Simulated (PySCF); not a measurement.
## Electronic structure of C5H5F3Si (SMILES FC(F)(F)C1=C[SiH2]C=C1) in real space

The calculation's input:

```
{"job": {"kind": "nmr", "xc": "PBE0", "basis": "pcSseg-1"}, "charge": 0, "multiplicity": 1}
F      2.366947     0.041316     1.558721
C      2.066636     0.210294     0.265167
F      2.710331    -0.747831    -0.412468
F      2.564524     1.384101    -0.117310
C      0.584453     0.116811     0.045362
C     -0.161075     1.102362    -0.491944
Si    -1.929762     0.471657    -0.524309
C     -1.441447    -1.169926     0.236434
C     -0.110333    -1.131169     0.444635
H      0.277214     2.050692    -0.806178
H     -2.854806     1.285643     0.319951
H     -2.494772     0.366524    -1.902875
H     -2.044846    -2.041440     0.496750
H      0.464622    -1.953733     0.882632
```

Run with:

```sh
OMP_NUM_THREADS=1 python probes_run.py task.json out
```

Geometry: PBE0-D3(BJ)/def2-SVP.

Theory: PySCF 2.14.0, PBE0/pcSseg-1, SCF density, gas phase, non-relativistic.

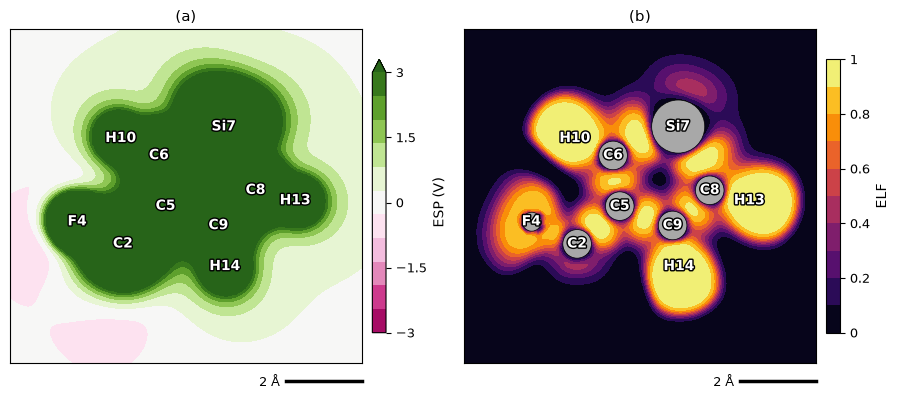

Figure 1. (a) molecular electrostatic potential; (b) ELF on the plane of atoms Si7, C6 and H10. Grey discs cover the atomic cores in the ELF map.

**Describe what can be read from this map.**

The section cuts through C, F, Si and H sites. C–F (1.33 Å): the ELF peaks at about 0.85 between the atoms (a shared but strongly polarised pair). C–C (1.35 Å): the ELF peaks at about 0.90 between the atoms (localised, covalent bonding). C–Si (1.87 Å): the ELF peaks at about 0.95 between the atoms (a covalent bond). C–H (1.09 Å): the ELF climbs to about 1 towards the hydrogen, as it does in any bond to H (a covalent bond by its length). C–C (1.48 Å): the ELF peaks at about 0.95 between the atoms, as expected for localised, covalent bonding. The ELF also peaks beside F4, away from the bonds: lone-pair regions. In this plane, outside the dense part of the molecule, the potential is most negative (−0.6 V) near F4.

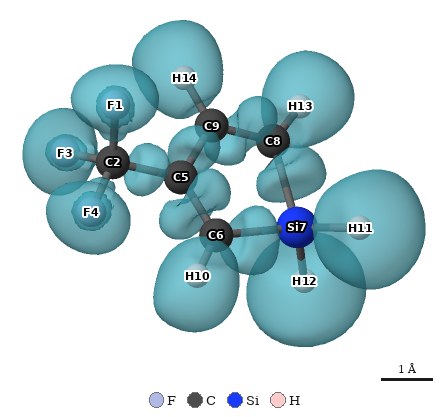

Figure 2. Isosurface of the ELF at 0.75 (cyan), seen at a tilt. Core shells and regions of very low density are left out.

**What do the ELF domains correspond to?**

The ELF exceeds this value in four regions between bonded C–C atoms (shared pairs), two regions between bonded C–Si atoms (shared pairs), five regions around hydrogen nuclei and three regions on F in which the atom's valence shell and bonds are merged.

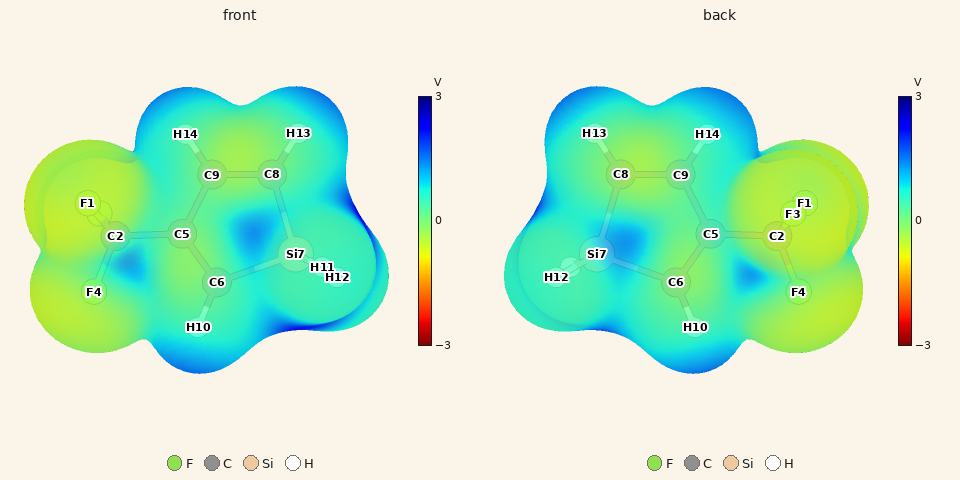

Figure 3. The electrostatic potential painted on the density surface at 0.004 e/bohr³, seen from the front and from behind; the colour scale runs from red (negative) to blue (positive).

**Which sites attract a positive test charge, and which a negative one?**

A positive charge is drawn to the negative regions and a negative charge to the positive ones. The most negative region (about −0.6 V) lies over F1 and F3, the most positive (about +2.2 V) over Si7.

Time and hardware: the PBE0/pcSseg-1 NMR shielding run behind this (14 atoms in its input) took 25 s (wall time) on one thread of Arm Neoverse V2, with a peak memory of 1 GiB. The host was shared with other jobs, which can slow a run.
